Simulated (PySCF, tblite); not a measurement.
# AlCl₃H₂O₃Ti, a small molecule taken as a stand-in for a surface group (aluminium hydroxide): NMR shifts, core binding energies and electronic excitations

What NMR shifts, core binding energies and electronic excitations should one expect for `[OH][Al]([OH])[O][Ti]([Cl])([Cl])[Cl]`?

Programs: tblite 0.8.0 and PySCF 2.14.0. All values are calculated, for the isolated system unless a continuum is named. Atoms count from 0, parts from 1.

## Step 1: The system as given

10 atoms, charge 0, multiplicity 1; geometry: distance geometry start.

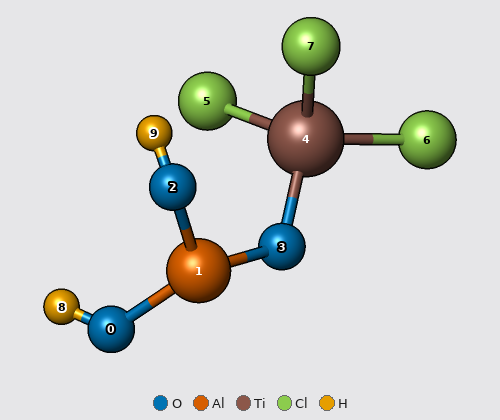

The starting geometry (oxygen blue, aluminium orange, titanium brown, chlorine green, hydrogen amber), atoms numbered.

## Step 2: Geometry optimisation with GFN2-xTB

The job: settings as JSON, then the geometry in Å.

```
{"job": {"kind": "relax", "xc": "GFN2-xTB", "basis": "xTB"}, "charge": 0, "multiplicity": 1}
O     -1.034929     0.554980     2.670817
Al     0.349623    -0.502737     2.012913
O      2.065055     0.278656     1.984875
O     -0.084230    -1.550376     0.528395
Ti     0.554644    -1.248433    -1.286778
Cl    -0.426903     0.579032    -2.144744
Cl     0.085202    -3.035087    -2.577696
Cl     2.801408    -0.929649    -1.268666
H     -1.192973     1.468545     2.453133
H      2.381041     0.887550     1.303890
```

Method: GFN2-xTB geometry optimisation, gas phase.

Command:

```bash
$ OMP_NUM_THREADS=1 python cluster_run.py task.json out
```

One launch serves the whole session: the jobs run in the order shown.

Output:

```text
step      E/eV     max force
  0    -813.48003    3.197
  1    -813.98306    2.741
  2    -815.15373    1.696
  3    -815.43506    2.029
  4    -815.52938    0.849
  5    -815.56958    0.556
  6    -815.62750    0.504
  7    -815.64141    0.393
  8    -815.68637    0.905
  9    -815.72334    1.183
 10    -815.79200    1.486
 11    -815.84897    0.957
 12    -815.89767    0.452
 13    -815.91859    0.432
 14    -815.95470    0.647
 15    -815.90156    2.117
 16    -815.98919    0.516
 17    -816.00614    0.408
 18    -816.00673    1.274
 19    -816.03317    0.270
 20    -816.03895    0.238
 21    -816.04943    0.410
 22    -816.05857    0.412
 23    -816.11839    0.381
 24    -816.17547    0.626
 25    -816.09228    0.609
 26    -816.18284    0.592
 27    -816.11617    0.397
 28    -816.06675    0.313
 29    -816.08044    0.762
 30    -816.04542    0.466
 31    -816.01443    0.374
 32    -816.05613    0.356
 33    -816.10938    0.438
 34    -816.05719    0.350
 35    -816.01320    0.396
 36    -816.06005    0.329
 37    -816.11781    0.390
 38    -816.06067    0.321
 39    -816.01368    0.360
 40    -816.06193    0.310
 41    -816.12117    0.378
 42    -816.06238    0.304
 43    -816.01440    0.329
 44    -816.06305    0.298
 45    -816.12281    0.377
 46    -816.06337    0.294
 47    -816.01505    0.307
 48    -816.06375    0.290
 49    -816.12362    0.378
 50    -816.06399    0.287
 51    -816.01558    0.292
 52    -816.06418    0.285
 53    -816.12391    0.377
 54    -816.06435    0.283
 55    -816.01603    0.282
 56    -816.06438    0.282
 57    -816.12370    0.376
 58    -816.06449    0.281
 59    -816.01640    0.277
 60    -815.95610    0.560
 61    -816.01769    0.266
 62    -816.06724    0.265
 63    -816.12824    0.382
 64    -816.06750    0.265
 65    -816.01945    0.247
 66    -815.95953    0.487
 67    -816.01973    0.245
 68    -816.06769    0.265
 69    -816.02058    0.240
 70    -815.96130    0.496
 71    -816.02095    0.237
 72    -816.06810    0.276
 73    -816.02169    0.234
 74    -815.96296    0.463
 75    -816.02172    0.234
 76    -816.06790    0.313
 77    -816.02206    0.233
 78    -815.96367    0.417
 79    -816.02176    0.233
 80    -816.06764    0.347
 81    -816.02236    0.234
 82    -816.06554    0.283
 83    -816.01864    0.453
 84    -816.05876    0.624
 85    -816.00888    0.989
 86    -816.05534    0.720
 87    -816.11263    0.608
 88    -816.05887    0.548
 89    -816.01910    0.462
 90    -816.06044    0.486
 91    -816.11458    0.530
 92    -816.06115    0.441
 93    -816.02003    0.367
 94    -816.06187    0.404
 95    -816.11595    0.475
 96    -816.06222    0.384
 97    -816.02043    0.327
 98    -816.06267    0.360
 99    -816.11692    0.439
100    -816.06288    0.349
101    -816.02068    0.306
102    -816.06320    0.331
103    -816.11763    0.428
104    -816.06335    0.324
105    -816.02085    0.292
106    -816.06359    0.312
107    -816.11820    0.417
108    -816.06370    0.306
109    -816.02097    0.283
110    -816.06391    0.305
111    -816.11870    0.407
112    -816.06397    0.298
113    -816.02097    0.277
114    -816.06417    0.296
115    -816.11933    0.407
116    -816.06301    0.296
117    -816.02223    0.236
118    -816.06564    0.338
119    -816.02222    0.239
120    -815.96539    0.425
121    -816.02234    0.226
122    -816.06664    0.393
123    -816.12552    0.594
124    -816.06688    0.454
125    -816.02265    0.226
126    -816.06697    0.450
127    -816.12556    0.612
128    -816.06702    0.457
129    -816.02279    0.226
130    -816.06705    0.453
131    -816.12557    0.599
132    -816.06709    0.453
133    -816.02287    0.226
134    -816.06705    0.471
135    -816.12555    0.600
136    -816.06715    0.443
137    -816.02287    0.225
138    -816.06701    0.472
139    -816.12540    0.603
140    -816.06710    0.457
141    -816.02302    0.225
142    -816.06715    0.447
143    -816.12553    0.582
144    -816.06718    0.445
145    -816.02313    0.226
146    -816.06721    0.439
147    -816.12560    0.574
148    -816.06730    0.444
149    -816.02321    0.226
150    -816.06727    0.441
151    -816.12564    0.574
152    -816.06732    0.441
153    -816.02330    0.226
154    -816.06735    0.439
155    -816.12573    0.570
156    -816.06738    0.438
157    -816.02337    0.226
158    -816.06742    0.436
159    -816.12582    0.565
160    -816.06745    0.435
161    -816.02343    0.227
162    -816.06748    0.434
163    -816.12589    0.562
164    -816.06750    0.433
165    -816.02348    0.227
166    -816.06752    0.432
167    -816.12595    0.558
168    -816.06755    0.431
169    -816.02351    0.227
170    -816.06749    0.430
171    -816.12607    0.555
172    -816.06779    0.430
173    -816.02272    0.228
174    -816.06665    0.425
175    -816.12469    0.551
176    -816.06714    0.428
177    -816.02348    0.227
178    -816.06748    0.425
179    -816.12584    0.549
180    -816.06754    0.425
181    -816.02362    0.227
182    -816.06760    0.422
183    -816.12598    0.544
184    -816.06762    0.422
185    -816.02367    0.227
186    -816.06765    0.421
187    -816.12609    0.539
188    -816.06768    0.419
189    -816.02372    0.227
190    -816.06772    0.412
191    -816.12622    0.527
192    -816.06777    0.406
193    -816.02377    0.227
194    -816.06778    0.417
195    -816.12630    0.529
196    -816.06783    0.391
197    -816.02373    0.227
198    -816.06766    0.455
199    -816.12628    0.551
200    -816.06782    0.432
201    -816.06782    0.432
202    -816.13220    0.347
203    -816.14322    1.088
204    -816.22241    0.495
205    -816.30528    0.527
206    -816.38348    0.584
207    -816.45771    0.629
208    -816.51026    0.723
209    -816.54691    0.579
210    -816.56964    0.574
211    -816.58789    0.686
212    -816.60463    0.429
213    -816.62394    0.439
214    -816.64115    0.437
215    -816.65359    0.465
216    -816.66998    0.686
217    -816.68430    0.322
218    -816.68523    1.100
219    -816.69079    0.468
220    -816.70009    0.267
221    -816.70177    0.412
222    -816.70762    0.610
223    -816.70983    0.262
224    -816.71393    0.180
225    -816.71185    0.693
226    -816.71698    0.143
227    -816.71470    0.421
228    -816.71913    0.152
229    -816.71974    0.095
230    -816.72049    0.113
231    -816.72096    0.081
232    -816.72114    0.049
233    -816.72127    0.076
234    -816.72149    0.064
235    -816.72201    0.085
236    -816.72239    0.064
237    -816.72262    0.024
238    -816.72271    0.018
239    -816.72276    0.023
240    -816.72279    0.011
241    -816.72280    0.005
```

Along the way: (the energy doesn't fall at every step)

| step | energy from step 0 (eV) | largest force (eV/Å) |
| --- | --- | --- |
| 0 | 0.0000 | 3.1972 |
| 10 | -2.3120 | 1.4858 |
| 20 | -2.5589 | 0.2381 |
| 30 | -2.5654 | 0.4664 |
| 40 | -2.5819 | 0.3109 |
| 50 | -2.5840 | 0.2867 |
| 60 | -2.4761 | 0.5606 |
| 70 | -2.4813 | 0.4965 |
| 80 | -2.5876 | 0.3472 |
| 90 | -2.5804 | 0.4859 |
| 100 | -2.5828 | 0.3484 |
| 110 | -2.5839 | 0.3046 |
| 120 | -2.4854 | 0.4248 |
| 130 | -2.5870 | 0.4527 |
| 140 | -2.5871 | 0.4570 |
| 150 | -2.5872 | 0.4414 |
| 160 | -2.5874 | 0.4346 |
| 170 | -2.5875 | 0.4305 |
| 180 | -2.5875 | 0.4245 |
| 190 | -2.5877 | 0.4122 |
| 200 | -2.5878 | 0.4314 |
| 210 | -3.0896 | 0.5740 |
| 220 | -3.2201 | 0.2671 |
| 230 | -3.2405 | 0.1129 |
| 240 | -3.2428 | 0.0106 |
| 241 | -3.2428 | 0.0054 |

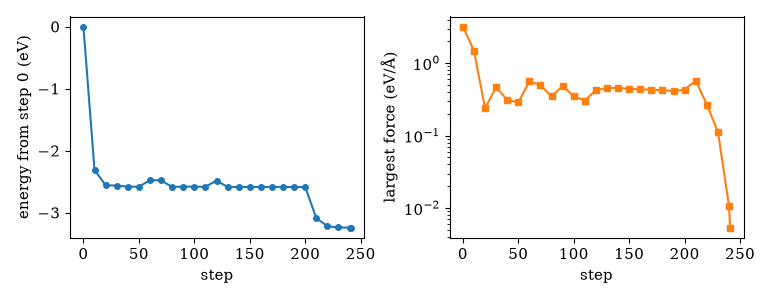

Energy and force, step by step.

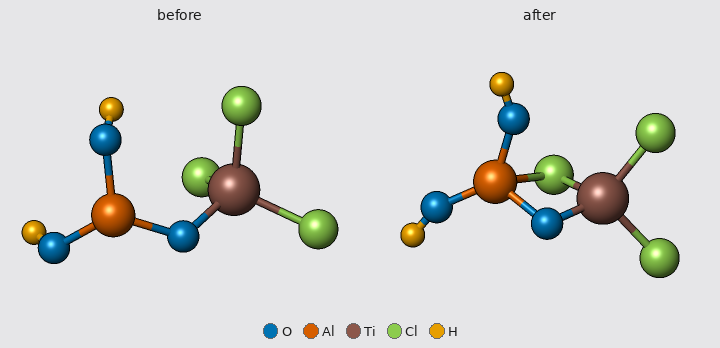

Before and after, at one scale.

Distances of close pairs at the start and the end, largest changes first:

| bond | before (Å) | after (Å) | change (Å) |
| --- | --- | --- | --- |
| Al1–Cl5 | 4.366 | 2.320 | -2.045 |
| Al1–Ti4 | 3.389 | 2.633 | -0.756 |
| O3–Ti4 | 1.948 | 1.675 | -0.273 |
| O0–Al1 | 1.862 | 1.635 | -0.227 |
| Al1–O2 | 1.885 | 1.676 | -0.209 |
| Ti4–Cl7 | 2.269 | 2.120 | -0.149 |
| Ti4–Cl6 | 2.254 | 2.132 | -0.122 |
| Al1–O3 | 1.868 | 1.775 | -0.093 |

Bonds that formed: Al1–Cl5.

## Step 3: Relaxing the molecule at PBE0-D3(BJ)/def2-SVP

The job: settings as JSON, then the geometry in Å.

```
{"job": {"xc": "PBE0", "basis": "def2-SVP", "d3": "d3bj", "grid": 2, "kind": "geom", "shake": 0.01}, "charge": 0, "multiplicity": 1}
O     -1.157551     1.529522     1.656882
Al    -0.129289     0.606027     0.832181
O      1.489520     0.758605     0.481850
O     -0.315576    -1.138557     0.654268
Ti    -0.009199    -1.307010    -0.984475
Cl    -0.685063     0.773973    -1.414720
Cl    -1.346866    -2.508057    -2.099957
Cl     1.876157    -1.701429    -1.897777
H     -2.013241     1.788961     2.051679
H      2.332660     1.172383     0.721542
```

Output:

```text
step   0  E = -2697.99763831  max force = 0.048579
step   1  E = -2698.01330818  max force = 0.015797
step   2  E = -2698.01656720  max force = 0.007541
step   3  E = -2698.02208520  max force = 0.015789
step   4  E = -2698.02391137  max force = 0.010687
step   5  E = -2698.02612551  max force = 0.005751
step   6  E = -2698.02670533  max force = 0.004186
step   7  E = -2698.02750384  max force = 0.002469
step   8  E = -2698.02763945  max force = 0.001600
step   9  E = -2698.02776311  max force = 0.001211
step  10  E = -2698.02786711  max force = 0.001215
step  11  E = -2698.02798858  max force = 0.001602
step  12  E = -2698.02804712  max force = 0.001141
step  13  E = -2698.02807734  max force = 0.000855
step  14  E = -2698.02809191  max force = 0.000549
step  15  E = -2698.02810353  max force = 0.000614
step  16  E = -2698.02810876  max force = 0.000536
step  17  E = -2698.02810856  max force = 0.000478
step  18  E = -2698.02810895  max force = 0.000425
optimisation converged
```

It took 6.1 min on 1 thread of Intel Xeon Platinum 8488C, shared host; peak memory 0.81 GiB.

Relaxation path:

| step | energy from step 0 (eV) | largest force component (eV/Å) |
| --- | --- | --- |
| 0 | 0.0000 | 2.4980 |
| 1 | -0.4264 | 0.8123 |
| 2 | -0.5151 | 0.3878 |
| 3 | -0.6652 | 0.8119 |
| 4 | -0.7149 | 0.5495 |
| 5 | -0.7752 | 0.2957 |
| 6 | -0.7910 | 0.2153 |
| 7 | -0.8127 | 0.1270 |
| 8 | -0.8164 | 0.0823 |
| 9 | -0.8197 | 0.0623 |
| 10 | -0.8226 | 0.0625 |
| 11 | -0.8259 | 0.0824 |
| 12 | -0.8275 | 0.0587 |
| 13 | -0.8283 | 0.0440 |
| 14 | -0.8287 | 0.0282 |
| 15 | -0.8290 | 0.0316 |
| 16 | -0.8291 | 0.0276 |
| 17 | -0.8291 | 0.0246 |
| 18 | -0.8291 | 0.0219 |

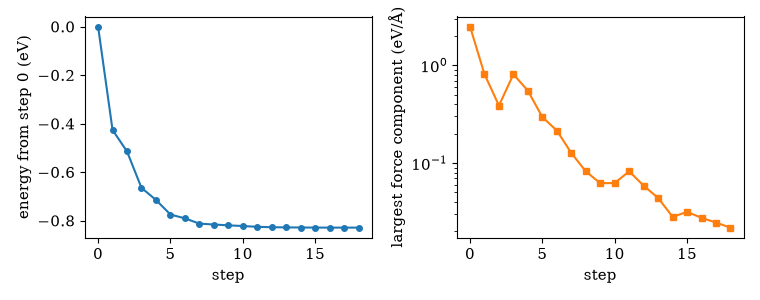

Energy and force, step by step.

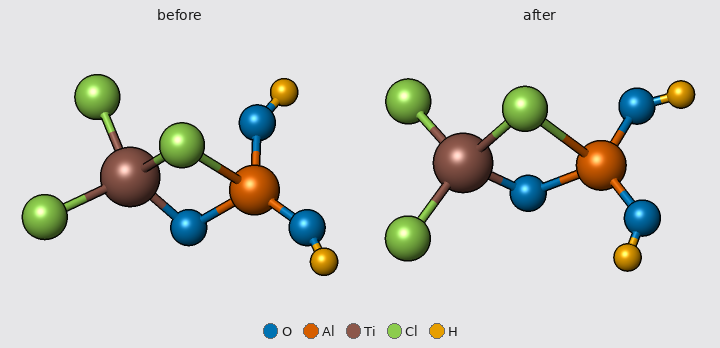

Before and after, at one scale.

Distances of close pairs at the start and the end, largest changes first:

| bond | before (Å) | after (Å) | change (Å) |
| --- | --- | --- | --- |
| Al1–Ti4 | 2.641 | 2.895 | +0.254 |
| Al1–Cl5 | 2.321 | 2.483 | +0.163 |
| O0–Al1 | 1.609 | 1.691 | +0.082 |
| Ti4–Cl5 | 2.230 | 2.300 | +0.070 |
| Ti4–Cl6 | 2.116 | 2.176 | +0.061 |
| Al1–O3 | 1.763 | 1.816 | +0.053 |
| Ti4–Cl7 | 2.132 | 2.173 | +0.042 |
| Al1–O2 | 1.663 | 1.690 | +0.027 |

The end geometry stands in the next job.

| at the end point | value |
| --- | --- |
| point group (found at 0.08 Å tolerance) | C1 |
| rotational constants (GHz, main isotopes) | 1.133, 0.588, 0.486 |
| dipole moment (D) | 1.40 |

## Step 4: Shielding tensors: PBE0/pcSseg-1

The job: settings as JSON, then the geometry in Å.

```
{"job": {"kind": "nmr", "xc": "PBE0", "basis": "pcSseg-1"}, "charge": 0, "multiplicity": 1}
O     -1.158812     1.330488     1.561887
Al     0.178100     0.668225     0.764915
O      1.753025     1.242487     0.981670
O      0.126039    -1.104740     0.373679
Ti    -0.113554    -1.370221    -1.270413
Cl    -0.216635     0.890784    -1.676744
Cl    -2.032875    -2.337143    -1.614496
Cl     1.579337    -2.363888    -2.203298
H     -2.040378     0.965932     1.639195
H      1.967375     2.052721     1.445336
```

Method: GIAO PBE0/pcSseg-1 NMR shielding, non-relativistic, gas phase.

Output:

```text
coarse grid: 53240 points
cycle   1  E = -2698.1018170842  dE =  9.650e-01  |g| = 1.624e+00  |ddm| = 3.535e+00
cycle   2  E = -2672.2827955565  dE =  2.582e+01  |g| = 1.092e+01  |ddm| = 4.494e+00
cycle   3  E = -2698.2488330697  dE = -2.597e+01  |g| = 1.455e+00  |ddm| = 4.048e+00
cycle   4  E = -2698.5674155159  dE = -3.186e-01  |g| = 5.099e-01  |ddm| = 9.865e-01
cycle   5  E = -2698.6178019205  dE = -5.039e-02  |g| = 1.411e-01  |ddm| = 3.929e-01
cycle   6  E = -2698.6208102389  dE = -3.008e-03  |g| = 7.719e-02  |ddm| = 1.479e-01
cycle   7  E = -2698.6219756287  dE = -1.165e-03  |g| = 3.052e-02  |ddm| = 6.337e-02
cycle   8  E = -2698.6221367966  dE = -1.612e-04  |g| = 7.192e-03  |ddm| = 2.080e-02
cycle   9  E = -2698.6221460287  dE = -9.232e-06  |g| = 2.052e-03  |ddm| = 5.660e-03
final grid: 104752 points
cycle  10  E = -2698.6220997110  dE =  1.915e-06  |g| = 3.849e-03  |ddm| = 4.327e-03
cycle  11  E = -2698.6220822888  dE =  1.742e-05  |g| = 1.034e-02  |ddm| = 8.108e-03
cycle  12  E = -2698.6221014774  dE = -1.919e-05  |g| = 2.397e-03  |ddm| = 6.213e-03
cycle  13  E = -2698.6221026180  dE = -1.141e-06  |g| = 1.866e-04  |ddm| = 1.557e-03
cycle  14  E = -2698.6221026255  dE = -7.458e-09  |g| = 3.263e-05  |ddm| = 1.648e-04
cycle  15  E = -2698.6221026257  dE = -2.119e-10  |g| = 1.558e-05  |ddm| = 3.486e-05
converged SCF energy = -2698.6221026257

GIAO shielding tensors (ppm)
atom      isotropic    diamagn.    paramagn.     s11        s22        s33       span
  0 O      329.760     388.910     -59.150    288.105    316.411    384.765     96.661
  1 Al     511.511     793.654    -282.142    431.793    467.483    635.259    203.466
  2 O      325.641     386.127     -60.487    301.111    322.966    352.846     51.735
  3 O     -438.513     403.229    -841.742   -776.315   -749.605    210.382    986.697
  4 Ti    -677.448    1611.712   -2289.160  -1002.190   -583.510   -446.643    555.547
  5 Cl     597.558    1149.889    -552.331    130.550    756.105    906.018    775.468
  6 Cl     144.389    1149.437   -1005.048   -631.001    143.383    920.786   1551.787
  7 Cl     114.986    1149.140   -1034.153   -671.163     96.208    919.913   1591.076
  8 H       30.112      31.042      -0.930     21.763     23.053     45.519     23.756
  9 H       29.857      29.433       0.424     21.825     24.095     43.650     21.825
```

Run time: 50 s. Hardware: 1 thread of Intel Xeon Platinum 8488C, shared host; peak memory 1.1 GiB.

The references, computed at this level on geometries of the same kind, shield at (ppm): ¹H TMS 31.27, ¹⁷O H2O 334.6, ²⁷Al AlH4- 489.3, ³⁵Cl HCl 943. Their shielding less the atom's gives the shift. The references are single molecules in the gas phase, so shifts against H2O, NH3, PH3, H3PO4 or CFCl3 are not on the usual liquid scales and can be off by tens of ppm. Shifts against hydride references such as AlH4− lie on their own scale.

| atoms | environment | σ (ppm) | δ (ppm) |
| --- | --- | --- | --- |
| H9 | hydrogen on an oxygen bonded to Al | 29.86 | 1.41 |
| H8 | hydrogen on an oxygen bonded to Al | 30.11 | 1.16 |
| O3 | oxygen bonded to Al, Ti | -438.5 | 773.1 |
| O2 | oxygen bonded to Al, H | 325.6 | 8.9 |
| O0 | oxygen bonded to Al, H | 329.8 | 4.8 |
| Al1 |  | 511.5 | -22.2 |
| Ti4 |  | -677 | – |
| Cl7 | chlorine bonded to Ti | 115 | 828 |
| Cl6 | chlorine bonded to Ti | 144 | 799 |
| Cl5 |  | 598 | 346 |

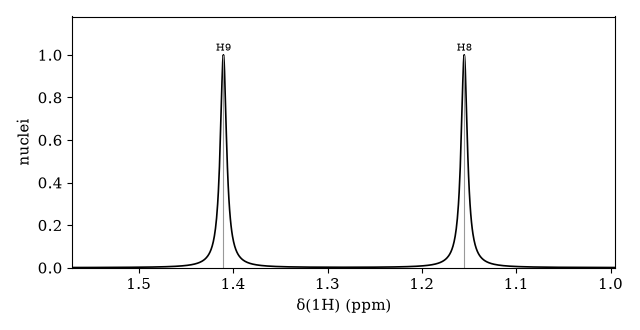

¹H lines at the computed shifts, without couplings. Lines are broadened to a width of 0.01 ppm (Lorentzian).

Charges from the same density, by scheme (e):

| atoms | Mulliken | IAO | Hirshfeld | ESP fit |
| --- | --- | --- | --- | --- |
| O0 | -0.64 | -0.83 | -0.40 | -0.82 |
| Al1 | 1.29 | 1.25 | 0.58 | 1.11 |
| O2 | -0.64 | -0.82 | -0.39 | -0.85 |
| O3 | -0.69 | -0.61 | -0.33 | -0.40 |
| Ti4 | 1.08 | 1.22 | 0.52 | 0.55 |
| Cl5 | -0.30 | -0.29 | -0.05 | -0.16 |
| Cl6 | -0.31 | -0.33 | -0.14 | -0.16 |
| Cl7 | -0.30 | -0.32 | -0.13 | -0.13 |

ESP fit charges:

| atom | value (e) |
| --- | --- |
| O0 | -0.82 |
| Al1 | 1.11 |
| O2 | -0.85 |
| O3 | -0.40 |
| Ti4 | 0.55 |
| Cl5 | -0.16 |
| Cl6 | -0.16 |
| Cl7 | -0.13 |
| H8 | 0.41 |
| H9 | 0.46 |

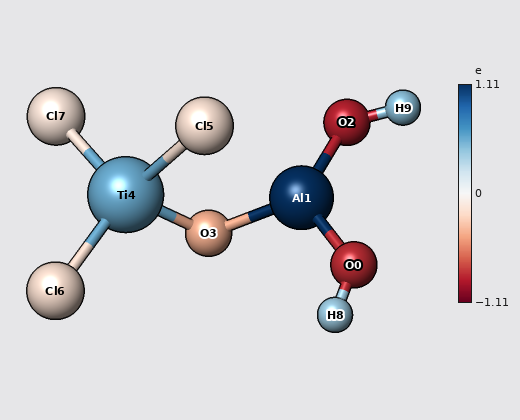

ESP fit charges, as colours on the atoms.

Mayer bond orders: O0–Al1 1.02, Al1–O2 1.01, Al1–O3 0.55, O3–Ti4 1.36, Ti4–Cl5 0.94, Ti4–Cl6 1.11, Ti4–Cl7 1.12.

[end of part 1 of 2]
